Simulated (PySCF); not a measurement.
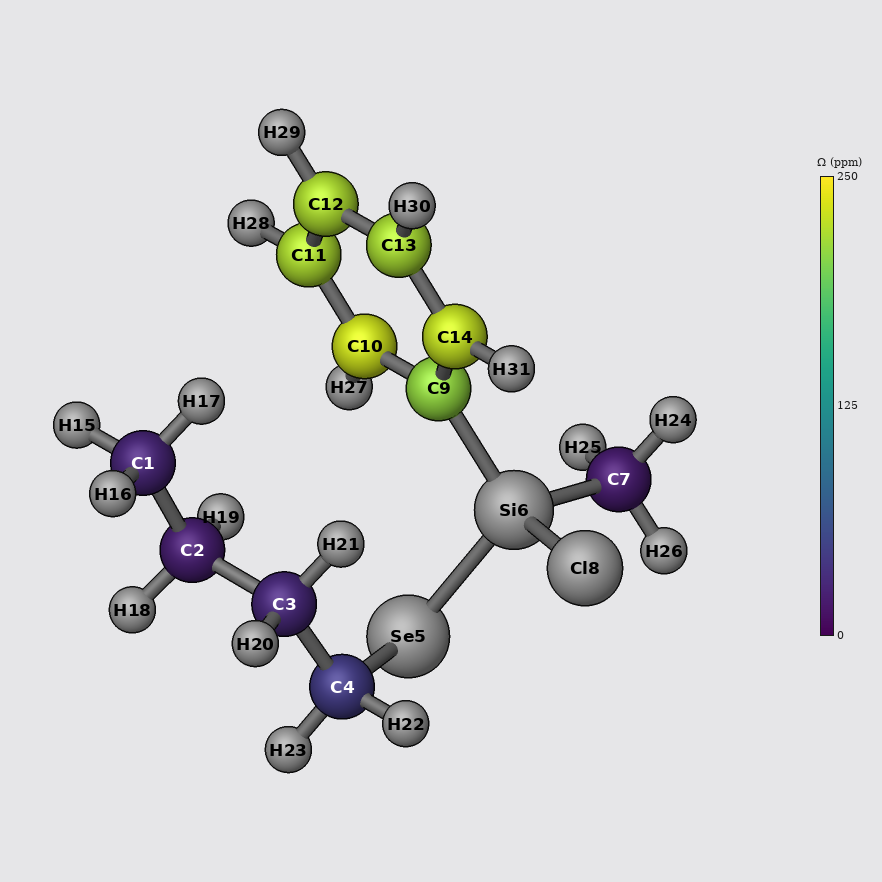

The C atoms are coloured by the span of their shielding tensor. The computed structure is the end point of a PBE0-D3(BJ)/def2-SVP optimisation. No frequency run is at hand to confirm it as a minimum. Properties computed with GIAO KT3/pcSseg-2 NMR shielding, non-relativistic, gas phase (PySCF 2.14.0). Principal shieldings σ11 ≤ σ22 ≤ σ33, span Ω = σ33 − σ11, skew κ = 3(σiso − σ22)/Ω.

Give the shielding tensors of the C atoms.

| atom | σ11 | σ22 | σ33 | σiso | Ω | κ |
| --- | --- | --- | --- | --- | --- | --- |
| C1 | 155.2 | 159.2 | 182.4 | 165.6 | 27.3 | 0.70 |
| C2 | 142.8 | 159.2 | 164.6 | 155.5 | 21.8 | −0.50 |
| C3 | 131.2 | 144.3 | 159.6 | 145.0 | 28.4 | 0.08 |
| C4 | 118.9 | 151.3 | 163.4 | 144.5 | 44.5 | −0.45 |
| C7 | 166.0 | 170.2 | 185.8 | 174.0 | 19.7 | 0.58 |
| C9 | −35.7 | −5.6 | 173.9 | 44.2 | 209.6 | 0.71 |
| C10 | −59.4 | 34.0 | 171.6 | 48.8 | 231.0 | 0.19 |
| C11 | −50.0 | 46.5 | 169.1 | 55.2 | 219.1 | 0.12 |
| C12 | −49.8 | 41.1 | 169.4 | 53.6 | 219.2 | 0.17 |
| C13 | −48.8 | 46.6 | 168.3 | 55.4 | 217.1 | 0.12 |
| C14 | −56.9 | 35.3 | 170.6 | 49.7 | 227.5 | 0.19 |

Shieldings and span in ppm.

Cost: the KT3/pcSseg-2 NMR shielding run behind this (31 atoms in its input) took 32 s of wall time on 4 threads of Arm Neoverse V1, with a peak memory of 2.3 GiB. The host was shared with other jobs.
